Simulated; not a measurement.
CH$_{4}$BClF$_{2}$Si: several calculations on one system

**1. Relaxation**

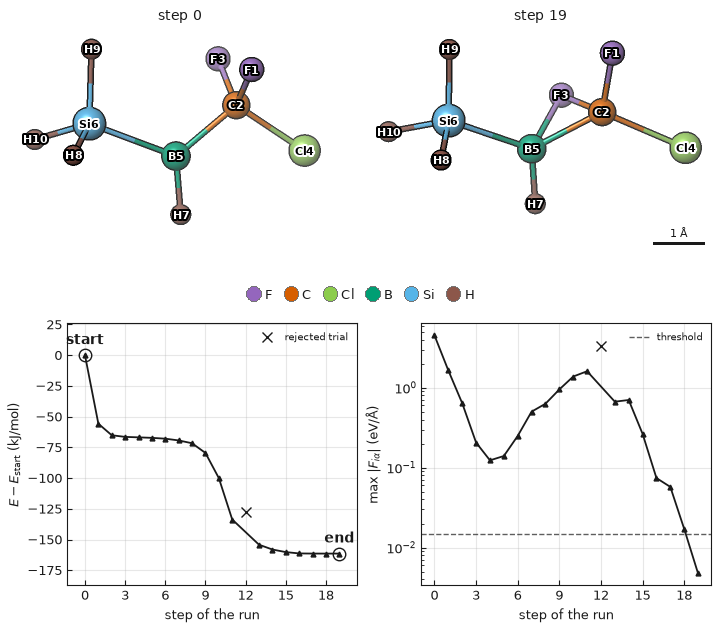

First and last geometry of a relaxation of CH$_{4}$BClF$_{2}$Si, with the history of the run. Style: ball-and-stick. Shown at a tilt.

The run was meant to prepare an end point of a later path (torsion) calculation, from a guessed geometry; whether the relaxed structure still is that end point isn't judged here.

Computed with RKS PBE/STO-3G. Set-up: no spin polarisation; force threshold 0.015 eV/Å; at most 40 steps.

What do the curves and the structures tell?

It converged. F3 moves most after the best rigid fit: 0.80 Å. By element the largest moves are F 0.80 Å, Cl 0.58 Å, H 0.56 Å, C 0.34 Å, B 0.29 Å, Si 0.06 Å. Near-neighbour distances that change, for instance: F3–B5 2.417 → 1.606 Å, C2–F3 1.361 → 1.586 Å, C2–Cl4 1.747 → 1.874 Å, Si6–H9 1.486 → 1.457 Å. Among the angles between lasting bonds that change: F3–C2–B5 110.1° → 60.7°, F1–C2–B5 110.7° → 127.1°, Cl4–C2–B5 108.6° → 123.4°. The energy falls by 161.4 kJ/mol in 18 accepted moves (19 points after the start). Largest force component: 4.5 eV/Å at the start, 0.0048 eV/Å at the end. The line search rejected the trial step at point 12 of the run, counted from 0. The run took of the order of 70 core-seconds on a shared host.

```csv
step,"E − E(0), kJ/mol","largest force component, eV/Å",note
0,0.00,4.5188,
1,-55.74,1.6434,
2,-65.12,0.6400,
3,-66.46,0.2059,
4,-66.85,0.1235,
5,-67.25,0.1399,
6,-67.93,0.2497,
7,-69.35,0.5021,
8,-71.64,0.6307,
9,-79.55,0.9518,
10,-100.00,1.3805,
11,-133.71,1.6082,
12,-127.52,3.3482,rejected
13,-154.20,0.6692,
14,-158.10,0.7023,
15,-160.22,0.2653,
16,-161.30,0.0742,
17,-161.41,0.0575,
18,-161.43,0.0171,
19,-161.43,0.0048,
```

Limits of the set-up: STO-3G is a minimal basis, so the numbers are rough.

**2. Relaxation**

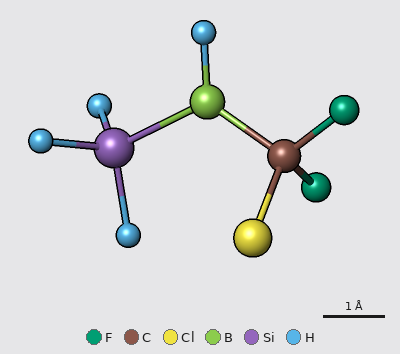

Starting structure of CH$_{4}$BClF$_{2}$Si. The picture is a ball-and-stick view, seen at a tilt.

The run was meant to prepare an end point of a later path (torsion) calculation, from a guessed geometry; whether the relaxed structure still is that end point isn't judged here.

These are results of an electronic-structure code, RKS PBE/STO-3G, not measurements.

The input:
```yaml
crystal:
  periodic: [false, false, false]
  atoms:
    - { symbol: F, position_ang: [-1.6188, -1.3642, -0.0372] }
    - { symbol: C, position_ang: [-0.7959, -0.7994, -0.9831] }
    - { symbol: F, position_ang: [0.1773, -1.7122, -1.2491] }
    - { symbol: Cl, position_ang: [-1.6015, -0.4536, -2.4943] }
    - { symbol: B, position_ang: [-0.1523, 0.54, -0.4373] }
    - { symbol: Si, position_ang: [1.15416, 1.52755, -1.50516] }
    - { symbol: H, position_ang: [-0.4177, 0.98496, 0.61949] }
    - { symbol: H, position_ang: [2.42108, 1.63686, -0.80601] }
    - { symbol: H, position_ang: [1.38837, 0.83653, -2.79958] }
    - { symbol: H, position_ang: [0.66829, 2.88049, -1.77941] }
basis:
  gaussian: { orbitals: STO-3G }
hamiltonian:
  xc: pbe
relax:
  f_tol: 0.015
  max_steps: 40
output:
  orbitals: {}
```

Command:
```bash
dft run input.yaml --threads 1 --pin off --max-ram 2048MiB --backend cpu --events-out ev --progress --plain --runs-dir out
```

Q: Predict the outcome.

A: Over 13 accepted moves (14 points after the start) the energy falls by 2.058 eV. The largest force component goes from 4.5 to 0.011 eV/Å. The line search rejected the trial step at point 9 of the run, counted from 0. The atom that moves furthest after the best rigid fit is Cl4 (0.92 Å). Largest moves by element: Cl 0.92 Å, H 0.65 Å, F 0.63 Å, C 0.50 Å, B 0.47 Å, Si 0.08 Å. Among the contacts that change: Cl4–B5 2.705 → 1.969 Å, C2–Cl4 1.747 → 2.392 Å, Si6–H9 1.486 → 1.457 Å, B5–Si6 1.955 → 1.976 Å. New bonds form: Cl4–B5 (2.71 → 1.97 Å). Bonds break: C2–Cl4 (1.75 → 2.39 Å). Bond angles that change, for instance: F3–C2–B5 110.1° → 126.1°, F1–C2–B5 110.7° → 125.3°, C2–B5–H7 122.5° → 110.6°. The run took about 50 core-seconds on a shared host.

Step by step:

```tsv
step	E − E(0), eV	largest force component, eV/Å	note
0	0.0000	4.4566	
1	-0.6199	2.4052	
2	-0.8592	0.6782	
3	-1.0701	1.0719	
4	-1.3792	1.1852	
5	-1.7305	1.1032	
6	-1.9129	1.2266	
7	-1.9674	1.1185	
8	-2.0279	0.5303	
9	-2.0197	0.6427	rejected
10	-2.0538	0.1558	
11	-2.0540	0.1189	
12	-2.0570	0.0618	
13	-2.0575	0.0284	
14	-2.0576	0.0115
```

Final geometry:

```xyz
10

F    -1.1547   -1.7126    0.2153
C    -0.4425   -0.9807   -0.6805
F     0.2086   -1.8346   -1.5129
Cl   -1.9186    0.2913   -2.0676
B    -0.4546    0.6079   -0.7888
Si    1.1434    1.4765   -1.5609
H    -0.9011    1.0869    0.1915
H     2.2251    1.5098   -0.5848
H     1.6559    0.7821   -2.7344
H     0.8616    2.8504   -1.9486
```

After the run, drawn alike:

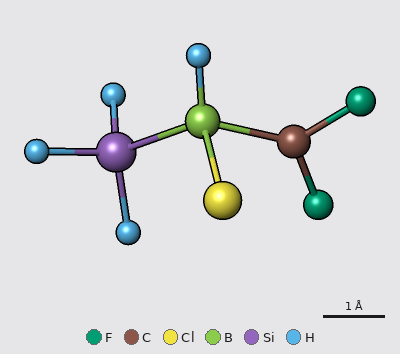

Limits of the set-up: STO-3G is a minimal basis, so the numbers are rough.

**3. Path**

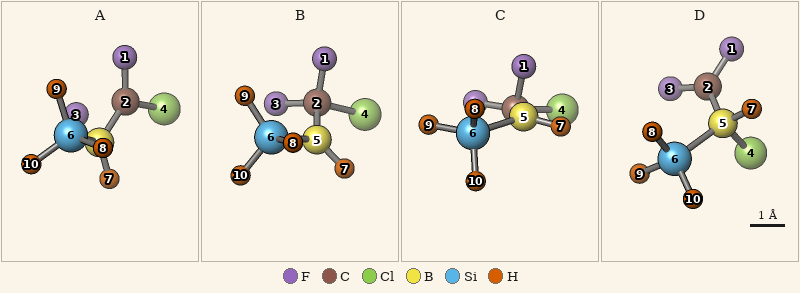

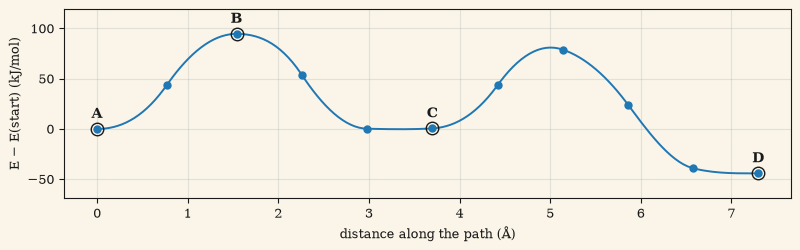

NEB run on CH$_{4}$BClF$_{2}$Si. Images are numbered from 0 (start) to 10 (end). Frames A to D are images 0, 2, 5, 10. Style: ball-and-stick. Shown from a free direction.

Level of theory: RKS PBE/STO-3G. Set-up: 9 movable images; climbing image; force threshold 0.05 eV/Å; iteration limit 60; starting path by image-dependent pair potential.

Describe the mechanism and the energy profile.

Answer. The highest point, image 2, lies 94.7 kJ/mol above the start and 138.8 kJ/mol above the end; the end is at −44.2 kJ/mol relative to the start. The path has more than one stage, and so few images may leave a stage unresolved. Forming: Cl4–B5 (3.06 → 2.98 at the top → 1.97 Å). The band converged in 24 iterations. The largest component of the band force went from 2.9 to 0.025 eV/Å. The climbing image converged on the top of the path. Its vibrational analysis gives one imaginary mode (172i cm⁻¹), as a transition state must have.

Limits of the set-up: STO-3G is a minimal basis, so the numbers are rough.

The run took of the order of 9 core-minutes on a shared host.
